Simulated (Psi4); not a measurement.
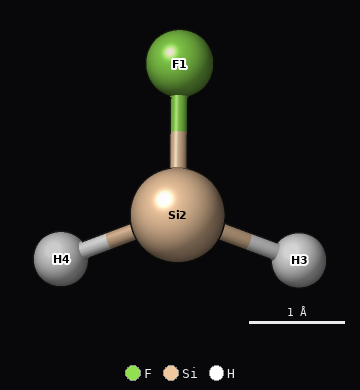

Figure 1. The structure (ball-and-stick view, seen on its broad side; atoms are numbered from 1 in the order of the input). Bond lengths as drawn: F–Si 1.62 Å and H–Si 1.45 Å.

**Property calculation, with input and output: SiH$_{2}$F (part 1 of 2)**

System: SiH$_{2}$F, multiplicity 2.
Method: B3LYP/aug-cc-pVQZ, UKS (Psi4 1.11).

The geometry comes from this level: GFN2-xTB.

Input (input.dat):
```
memory 1.6 GB

molecule mol {
  0 2
  F      2.27823492     1.22367325    -0.80409736
  Si    -0.23083005    -0.50062624    -0.46651669
  H     -2.30533359     1.28221697    -0.49442794
  H      0.25792872    -2.00526398     1.76504199
  units au
  symmetry c1
}

set globals {
  basis aug-cc-pVQZ
  reference uks
  puream true
  scf_type df
  dft_radial_points 99
  dft_spherical_points 590
  maxiter 150
}

energy_value, wavefunction = energy("b3lyp", return_wfn=True)
oeprop(wavefunction, "DIPOLE", "QUADRUPOLE", "MULLIKEN_CHARGES", "LOWDIN_CHARGES", title="B3LYP")
print_variables()
```

Hardware: 1 thread of Intel Xeon (Sapphire Rapids), 16 GiB of memory available, shared host.

Launch command:
```bash
psi4 -i input.dat -o output.dat -n 1
```

What the program printed:
```
Psi4 1.11 release

   => Loading Basis Set <=

    Name: AUG-CC-PVQZ
    Role: ORBITAL
    Keyword: BASIS

         ---------------------------------------------------------
                                   SCF
                              UKS Reference
                        1 Threads,   1525 MiB Core
         ---------------------------------------------------------

  ==> Geometry <==

    Molecular point group: c1
    Full point group: C1

    Geometry (in Bohr), charge = 0, multiplicity = 2:

       Center              X                  Y                   Z               Mass
    ------------   -----------------  -----------------  -----------------  -----------------
         F            1.568686255151     1.049903519932    -0.252001597142    18.998403162730
         SI          -0.940378714849    -0.674395970068     0.085579072858    27.976926534650
         H           -3.014882254849     1.108447239932     0.057667822858     1.007825032230
         H           -0.451619944849    -2.179033710068     2.317137752858     1.007825032230

  Running in c1 symmetry.

  Rotational constants: A =      4.35364  B =      0.51877  C =      0.48208 [cm^-1]
  Rotational constants: A = 130518.98358  B =  15552.29057  C =  14452.38311 [MHz]
  Nuclear repulsion =   55.499457334423063

  Charge       = 0
  Multiplicity = 2
  Electrons    = 25
  Nalpha       = 13
  Nbeta        = 12

  ==> Algorithm <==

  SCF Algorithm Type is DF.
  DIIS enabled.
  MOM disabled.
  Fractional occupation disabled.
  Guess Type is SAD.
  Energy threshold   = 1.00e-06
  Density threshold  = 1.00e-06
  Integral threshold = 1.00e-12

  ==> Primary Basis <==

  Basis Set: AUG-CC-PVQZ
    Blend: AUG-CC-PVQZ
    Number of shells: 70
    Number of basis functions: 256
    Number of Cartesian functions: 324
    Spherical Harmonics?: true
    Max angular momentum: 4

  ==> DFT Potential <==

   => LibXC <=

    Version 7.1.2

   => Composite Functional: B3LYP <=

    B3LYP Hyb-GGA Exchange-Correlation Functional

    Deriv               =              1
    GGA                 =           TRUE
    Meta                =          FALSE

    Exchange Hybrid     =           TRUE
    MP2 Hybrid          =          FALSE

   => Exchange Functionals <=

    0.0800   Slater exchange
    0.7200         Becke 88

   => Exact (HF) Exchange <=

    0.2000               HF

   => Correlation Functionals <=

    0.1900   Vosko, Wilk & Nusair (VWN5_RPA)
    0.8100   Lee, Yang & Parr

   => LibXC Density Thresholds  <==

    XC_HYB_GGA_XC_B3LYP:  1.00E-15

   => Molecular Quadrature <=

    Radial Scheme          =       TREUTLER
    Pruning Scheme         =           NONE
    Nuclear Scheme         =       TREUTLER

    Blocking Scheme        =         OCTREE
    BS radius alpha        =              1
    Pruning alpha          =              1
    Radial Points          =             99
    Spherical Points       =            590
    Total Points           =         227993
    Total Blocks           =           1712
    Max Points             =            256
    Max Functions          =            256
    Weights Tolerance      =       1.00E-15

   => Loading Basis Set <=

    Name: (AUG-CC-PVQZ AUX)
    Role: JKFIT
    Keyword: DF_BASIS_SCF

  ==> Integral Setup <==

  DFHelper Memory: AOs need 0.251 GiB; user supplied 0.251 GiB.
  SCF_SUBTYPE=INCORE selected. In-core MEM_DF algorithm will be used.
  Using in-core AOs.

  ==> MemDFJK: Density-Fitted J/K Matrices <==

    J tasked:                   Yes
    K tasked:                   Yes
    wK tasked:                   No
    Memory [MiB]:               256
    Algorithm:                 Core
    Schwarz Cutoff:           1E-12
    Mask sparsity (%):       0.3845
    Fitting Condition:        1E-10

   => Auxiliary Basis Set <=

  Basis Set: (AUG-CC-PVQZ AUX)
    Blend: AUG-CC-PVQZ-JKFIT
    Number of shells: 116
    Number of basis functions: 478
    Number of Cartesian functions: 647
    Spherical Harmonics?: true
    Max angular momentum: 5

  Cached 50.0% of DFT collocation blocks in 0.719 [GiB].

  Minimum eigenvalue in the overlap matrix is 3.5355566433E-05.
  Reciprocal condition number of the overlap matrix is 4.1009318360E-06.
    Using symmetric orthogonalization.

  ==> Pre-Iterations <==

  SCF Guess: Superposition of Atomic Densities via on-the-fly atomic UHF (no occupation information).

   -------------------------
    Irrep   Nso     Nmo
   -------------------------
     A        256     256
   -------------------------
    Total     256     256
   -------------------------

  ==> Iterations <==

                           Total Energy        Delta E     RMS |[F,P]|

   @DF-UKS iter SAD:  -390.18027647353409   -3.90180e+02   0.00000e+00
   @DF-UKS iter   1:  -390.55038530912003   -3.70109e-01   1.78673e-03 ADIIS/DIIS
   @DF-UKS iter   2:  -390.45803580056923    9.23495e-02   2.91351e-03 ADIIS/DIIS
   @DF-UKS iter   3:  -390.61958116188953   -1.61545e-01   3.49647e-04 ADIIS/DIIS
   @DF-UKS iter   4:  -390.62260871013865   -3.02755e-03   3.54397e-05 DIIS
   @DF-UKS iter   5:  -390.62265193134584   -4.32212e-05   9.45460e-06 DIIS
   @DF-UKS iter   6:  -390.62265530011604   -3.36877e-06   1.44096e-06 DIIS
   @DF-UKS iter   7:  -390.62265543678666   -1.36671e-07   5.71885e-07 DIIS
  Energy and wave function converged.

  ==> Post-Iterations <==

   Electrons on quadrature grid:
      Nalpha   =   12.9999999648 ; deviation = -3.523e-08
      Nbeta    =   11.9999999602 ; deviation = -3.977e-08
      Ntotal   =   24.9999999250 ; deviation = -7.500e-08

   @Spin Contamination Metric:   1.592616545E-03
   @S^2 Expected:                7.500000000E-01
   @S^2 Observed:                7.515926165E-01
   @S   Expected:                5.000000000E-01
   @S   Observed:                5.000000000E-01

    Orbital Energies [Eh]
    ---------------------

    Alpha Occupied:

       1A    -66.185982     2A    -24.671967     3A     -5.326335
       4A     -3.688703     5A     -3.686103     6A     -3.682514
       7A     -1.189159     8A     -0.568405     9A     -0.461793
      10A     -0.456770    11A     -0.444197    12A     -0.369664
      13A     -0.227142

    Alpha Virtual:

      14A     -0.029836    15A     -0.006433    16A      0.016617
      17A      0.017906    18A      0.029297    19A      0.030125
      20A      0.042390    21A      0.060140    22A      0.073033
      23A      0.076817    24A      0.079494    25A      0.081215
      26A      0.123957    27A      0.129002    28A      0.138929
      29A      0.161476    30A      0.168789    31A      0.182301
      32A      0.182304    33A      0.191126    34A      0.197861
      35A      0.206486    36A      0.216910    37A      0.221504
      38A      0.238363    39A      0.250585    40A      0.256938
      41A      0.284885    42A      0.309193    43A      0.315771
      44A      0.320747    45A      0.334778    46A      0.356624
      47A      0.362242    48A      0.371466    49A      0.380796
      50A      0.388880    51A      0.393431    52A      0.397312
      53A      0.473824    54A      0.528514    55A      0.553004
      56A      0.583031    57A      0.585501    58A      0.587598
      59A      0.592386    60A      0.602236    61A      0.612460
      62A      0.632366    63A      0.633307    64A      0.677084
      65A      0.678634    66A      0.709442    67A      0.735700
      68A      0.742054    69A      0.754147    70A      0.768617
      71A      0.779777    72A      0.784983    73A      0.790644
      74A      0.829457    75A      0.842305    76A      0.886582
      77A      0.889468    78A      0.915222    79A      0.921943
      80A      0.931727    81A      0.947927    82A      0.953270
      83A      0.961565    84A      0.987592    85A      1.040007
      86A      1.057025    87A      1.060952    88A      1.102033
      89A      1.108983    90A      1.117643    91A      1.122544
      92A      1.178761    93A      1.184334    94A      1.250061
      95A      1.273287    96A      1.327567    97A      1.339474
      98A      1.380649    99A      1.393745   100A      1.409742
     101A      1.485424   102A      1.512227   103A      1.521645
     104A      1.614955   105A      1.633742   106A      1.672423
     107A      1.689293   108A      1.725342   109A      1.754143
     110A      1.778872   111A      1.784734   112A      1.794132
     113A      1.856300   114A      1.861901   115A      1.881347
     116A      1.894027   117A      1.928795   118A      1.954478
     119A      1.978348   120A      1.982022   121A      1.991767
     122A      2.005953   123A      2.016380   124A      2.050144
     125A      2.052234   126A      2.060858   127A      2.112940
     128A      2.125662   129A      2.176678   130A      2.180242
     131A      2.193195   132A      2.222739   133A      2.230862
     134A      2.271465   135A      2.330178   136A      2.343888
     137A      2.362959   138A      2.385106   139A      2.417829
     140A      2.435478   141A      2.464364   142A      2.490359
     143A      2.506164   144A      2.515626   145A      2.521625
     146A      2.581765   147A      2.590063   148A      2.604355
     149A      2.622017   150A      2.738648   151A      2.773558
     152A      2.781006   153A      2.936273   154A      2.980494
     155A      2.994227   156A      2.998792   157A      3.089000
     158A      3.138825   159A      3.165260   160A      3.175385
     161A      3.188998   162A      3.282041   163A      3.355376
     164A      3.426588   165A      3.490812   166A      3.624007
     167A      3.658954   168A      3.719727   169A      3.762234
     170A      3.829822   171A      3.864934   172A      3.917168
     173A      4.280173   174A      4.453570   175A      4.459888
     176A      4.618719   177A      4.664067   178A      4.880779
     179A      4.919776   180A      4.946925   181A      4.964390
     182A      5.127811   183A      5.274059   184A      5.298745
     185A      5.445552   186A      5.467511   187A      5.486546
     188A      5.560013   189A      5.631984   190A      5.643736
     191A      5.671427   192A      5.711191   193A      6.009025
     194A      6.244416   195A      6.359561   196A      6.380790
     197A      6.396684   198A      6.397511   199A      6.427547
     200A      6.500010   201A      6.583773   202A      6.599071
     203A      6.712268   204A      6.730929   205A      6.764429
     206A      6.814949   207A      6.891001   208A      6.895976
     209A      6.993689   210A      7.042173   211A      7.596676
     212A      7.686081   213A      8.119164   214A      8.126958
     215A      8.213550   216A      8.253317   217A      8.279288
     218A      8.304679   219A      8.396794   220A      8.419473
     221A      8.422464   222A      8.456476   223A      8.911315
     224A      8.999713   225A      9.035457   226A      9.054045
     227A      9.325137   228A      9.340114   229A      9.640973
     230A     10.814978   231A     12.553259   232A     12.657110
     233A     13.063780   234A     13.097988   235A     13.098117
     236A     13.177401   237A     13.198531   238A     13.349209
     239A     13.378912   240A     13.459875   241A     13.518713
     242A     13.604577   243A     14.140244   244A     15.232627
     245A     15.250051   246A     15.404963   247A     15.424915
     248A     15.428896   249A     15.487784   250A     15.617677
     251A     16.101595   252A     16.114177   253A     16.513433
     254A     16.652464   255A     16.682917   256A     53.220756

    Beta Occupied:

       1A    -66.182786     2A    -24.669672     3A     -5.322290
       4A     -3.683811     5A     -3.680244     6A     -3.678888
       7A     -1.184388     8A     -0.554659     9A     -0.453605
      10A     -0.450498    11A     -0.432611    12A     -0.361241

    Beta Virtual:
```

Time and hardware: the Psi4 run behind this (4 atoms in its input) took 38 s of wall time on one thread of Intel Xeon Platinum 8488C (Sapphire Rapids). The machine was shared, so the time is rough.
